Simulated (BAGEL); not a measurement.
# HF/6-31G(d) (density fitting with qzvpp-jkfit, spherical functions) run of CH5BFO− (SMILES C[BH-](O)F)

What is the energy change on altering one bond length of CH5BFO− at HF/6-31G* (density fitting with qzvpp-jkfit, spherical functions)? 

Program for the calculation: BAGEL 1.2.2.

### Step 1. The structure to begin with

CH5BFO−: 9 atoms, total charge -1, spin state singlet. As SMILES, `C[BH-](O)F`. The coordinates come from a GFN2-xTB relaxation. This is one conformer, not always the lowest.

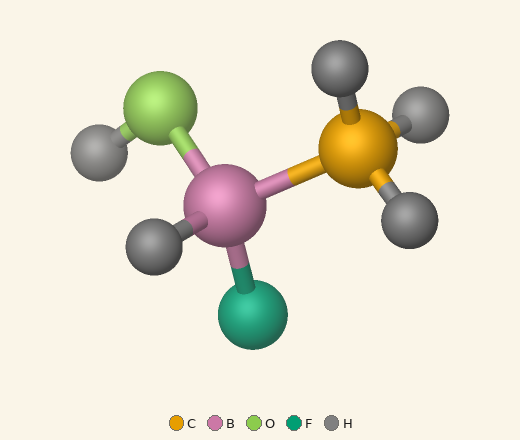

The structure, seen from a chosen angle (carbon amber, boron pink, oxygen green, fluorine teal, hydrogen grey).

### Step 2. The energy at HF/6-31G(d) (density fitting with qzvpp-jkfit, spherical functions)

input.json

```json
{ "bagel" : [

{
  "title" : "molecule",
  "basis" : "6-31gs.json",
  "df_basis" : "qzvpp-jkfit",
  "angstrom" : true,
  "geometry" : [
    { "atom" : "C", "xyz" : [      -0.514550,       0.758990,      -0.631140 ] },
    { "atom" : "B", "xyz" : [       0.277390,      -0.485140,       0.087140 ] },
    { "atom" : "O", "xyz" : [       0.819160,      -0.054490,       1.397570 ] },
    { "atom" : "F", "xyz" : [      -0.659630,      -1.585220,       0.327010 ] },
    { "atom" : "H", "xyz" : [      -0.967480,       0.449140,      -1.574770 ] },
    { "atom" : "H", "xyz" : [      -1.309970,       1.147560,       0.004940 ] },
    { "atom" : "H", "xyz" : [       0.166530,       1.583190,      -0.845590 ] },
    { "atom" : "H", "xyz" : [       1.164420,      -0.956320,      -0.640040 ] },
    { "atom" : "H", "xyz" : [       1.024130,      -0.857700,       1.874880 ] }
  ]
},

{ "title" : "hf", "charge" : -1 },

{ "title" : "print", "file" : "orbitals.molden", "orbitals" : true }

]}
```

The basis set 6-31G* is read from a file made from the Basis Set Exchange's data (not shown).

The run is started by

```bash
BAGEL_NUM_THREADS=1 BAGEL input.json > input.out
```

What it wrote:

```text
* using 1 threads per process

  ===============================================================
  ===============================================================

  *** Geometry ***

  { "atom" : "C", "xyz" : [     -0.972359,      1.434283,     -1.192682 ] },
  { "atom" : "B", "xyz" : [      0.524191,     -0.916782,      0.164671 ] },
  { "atom" : "O", "xyz" : [      1.547988,     -0.102971,      2.641025 ] },
  { "atom" : "F", "xyz" : [     -1.246520,     -2.995632,      0.617959 ] },
  { "atom" : "H", "xyz" : [     -1.828272,      0.848752,     -2.975884 ] },
  { "atom" : "H", "xyz" : [     -2.475485,      2.168574,      0.009335 ] },
  { "atom" : "H", "xyz" : [      0.314696,      2.991796,     -1.597934 ] },
  { "atom" : "H", "xyz" : [      2.200435,     -1.807183,     -1.209500 ] },
  { "atom" : "H", "xyz" : [      1.935325,     -1.620818,      3.543010 ] },

  Number of auxiliary basis functions:      394

  Since a DF basis is specified, we compute 2- and 3-index integrals:
    o Being stored without compression. Storage requirement is 0.014 GB

  Number of basis functions:       66
  Number of electrons      :       33

    * METHOD: MOLECULE                             0.14

  *** RHF ***

  === Nuclear Repulsion ===
   116.8775406444

      * DIIS with orbital gradients will be used.

  === RHF iteration (6-31gs.json) ===
      0       -239.54564611          0.02880903           0.03
      1       -239.76195731          0.01578323           0.03
      2       -239.84195519          0.00202777           0.03
      3       -239.84358775          0.00059864           0.03
      4       -239.84372577          0.00010249           0.03
      5       -239.84373166          0.00003429           0.03
      6       -239.84373217          0.00001466           0.03
      7       -239.84373229          0.00000287           0.03
      8       -239.84373229          0.00000095           0.03
      9       -239.84373229          0.00000032           0.03
     10       -239.84373229          0.00000015           0.03
     11       -239.84373229          0.00000004           0.03
     12       -239.84373229          0.00000001           0.03
     13       -239.84373229          0.00000001           0.03
    * SCF iteration converged.

    * Permanent dipole moment:
           (    0.197446,     0.011619,    -0.285569) a.u.

    * METHOD: HF                                   0.49

    * METHOD: PRINT                                0.01

  ===============================================================
```

Run time: 0.77 s. Hardware: 1 thread of Arm Neoverse V1, shared host.

### Step 3. The distorted shape at the same level

job.json

```json
{ "bagel": [

{
  "title": "molecule",
  "basis": "6-31gs.json",
  "df_basis": "qzvpp-jkfit",
  "angstrom": true,
  "geometry": [
    { "atom": "C", "xyz": [      -0.373966,       0.924038,      -0.667128 ] },
    { "atom": "B", "xyz": [       0.417974,      -0.320092,       0.051152 ] },
    { "atom": "O", "xyz": [       0.959744,       0.110558,       1.361582 ] },
    { "atom": "F", "xyz": [      -0.659630,      -1.585220,       0.327010 ] },
    { "atom": "H", "xyz": [      -0.826896,       0.614188,      -1.610758 ] },
    { "atom": "H", "xyz": [      -1.169386,       1.312608,      -0.031048 ] },
    { "atom": "H", "xyz": [       0.307114,       1.748238,      -0.881578 ] },
    { "atom": "H", "xyz": [       1.305004,      -0.791272,      -0.676028 ] },
    { "atom": "H", "xyz": [       1.164714,      -0.692652,       1.838892 ] }
  ]
},

{ "title": "hf", "charge": -1 },

{ "title": "print", "file": "orbitals.molden", "orbitals": true }

]}
```

The basis set 6-31G* is read from a file made from the Basis Set Exchange's data (not shown).

The run is started by

```bash
BAGEL_NUM_THREADS=1 BAGEL job.json > job.out
```

What it wrote:

```text
* using 1 threads per process

  ===============================================================
  ===============================================================

  *** Geometry ***

  { "atom" : "C", "xyz" : [     -0.706693,      1.746179,     -1.260689 ] },
  { "atom" : "B", "xyz" : [      0.789856,     -0.604886,      0.096663 ] },
  { "atom" : "O", "xyz" : [      1.813653,      0.208924,      2.573017 ] },
  { "atom" : "F", "xyz" : [     -1.246520,     -2.995632,      0.617959 ] },
  { "atom" : "H", "xyz" : [     -1.562607,      1.160647,     -3.043891 ] },
  { "atom" : "H", "xyz" : [     -2.209819,      2.480470,     -0.058672 ] },
  { "atom" : "H", "xyz" : [      0.580361,      3.303691,     -1.665941 ] },
  { "atom" : "H", "xyz" : [      2.466100,     -1.495287,     -1.277508 ] },
  { "atom" : "H", "xyz" : [      2.200990,     -1.308923,      3.475002 ] },

  Number of auxiliary basis functions:      394

  Since a DF basis is specified, we compute 2- and 3-index integrals:
    o Being stored without compression. Storage requirement is 0.014 GB

  Number of basis functions:       66
  Number of electrons      :       33

    * METHOD: MOLECULE                             0.14

  *** RHF ***

  === Nuclear Repulsion ===
   112.3867576533

      * DIIS with orbital gradients will be used.

  === RHF iteration (6-31gs.json) ===
      0       -239.51651564          0.02928905           0.03
      1       -239.73566198          0.01664974           0.03
      2       -239.82567925          0.00215863           0.03
      3       -239.82758995          0.00063263           0.03
      4       -239.82775331          0.00011394           0.03
      5       -239.82776169          0.00003297           0.03
      6       -239.82776234          0.00001493           0.03
      7       -239.82776248          0.00000367           0.03
      8       -239.82776249          0.00000144           0.03
      9       -239.82776249          0.00000034           0.03
     10       -239.82776249          0.00000017           0.03
     11       -239.82776249          0.00000004           0.03
     12       -239.82776249          0.00000001           0.03
     13       -239.82776249          0.00000001           0.03
    * SCF iteration converged.

    * Permanent dipole moment:
           (   -0.064598,    -0.315175,    -0.213834) a.u.

    * METHOD: HF                                   0.47

    * METHOD: PRINT                                0.01

  ===============================================================
```

It took 0.76 s on 1 thread of Arm Neoverse V1, shared host.

### Step 4. What came out

At HF/6-31G* (density fitting with qzvpp-jkfit, spherical functions):

```
                                                              quantity          value
                                             first shape: total energy  -239.84373 Eh
                                              first shape: HOMO energy       -4.45 eV
                                              first shape: LUMO energy       12.11 eV
    first shape: HOMO–LUMO gap (to an unbound level, set by the basis)       16.56 eV
                                         distorted shape: total energy  -239.82776 Eh
                                          distorted shape: HOMO energy       -4.95 eV
                                          distorted shape: LUMO energy       11.94 eV
distorted shape: HOMO–LUMO gap (to an unbound level, set by the basis)       16.89 eV
     energy change with the B2–F4 bond stretched from 1.465 to 1.685 Å       0.435 eV
```

With the B2–F4 bond stretched from 1.465 to 1.685 Å the energy rises by 0.43 eV (10.0 kcal/mol). The first shape isn't relaxed at this level, so the change isn't measured from a minimum.
